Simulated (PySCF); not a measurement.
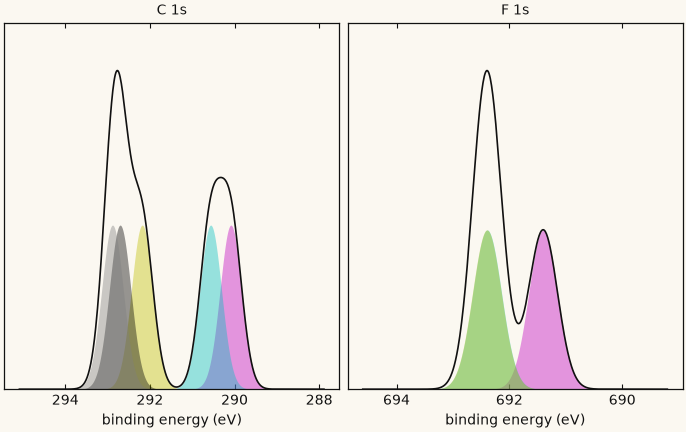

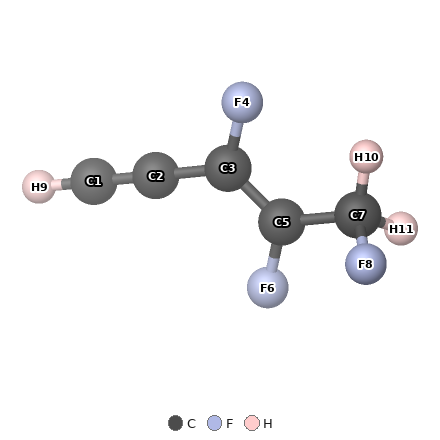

Simulated XPS of C₅H₃F₃, SMILES C#C/C(F)=C(\F)CF. Vertical core-electron binding energies by ΔSCF (PBE, pcX-2 on the ionised atom, pcseg-1 elsewhere, spin-free X2C; PySCF, at a PBE0-D3(BJ)/def2-SVP geometry (no frequency check)), gas phase, against the vacuum level. One atom of each kind was ionised; within a panel, areas follow the number of like atoms, each panel is scaled alone, Gaussians of 0.6 eV full width. Only the regions named are shown. Lines closer than the width merge in the curve.

Which atoms give which peak?

Answer.
| level | atoms | binding energy (eV) |
| --- | --- | --- |
| C 1s | C3 | 292.9 |
| C 1s | C7 | 292.7 |
| C 1s | C5 | 292.2 |
| C 1s | C2 | 290.6 |
| C 1s | C1 | 290.1 |
| F 1s | F6 | 692.4 |
| F 1s | F4 | 692.4 |
| F 1s | F8 | 691.4 |

How large is the chemical shift across the C 1s region?

Answer. 2.8 eV, from C1 at 290.1 eV to C3 at 292.9 eV.

Note: one conformer of a flexible molecule.

Time and hardware: the PySCF run behind this (11 atoms in its input) took 37 s of wall time on one thread of Arm Neoverse V1, with a peak memory of 0.59 GiB. The host was shared with other jobs, which can slow a run.
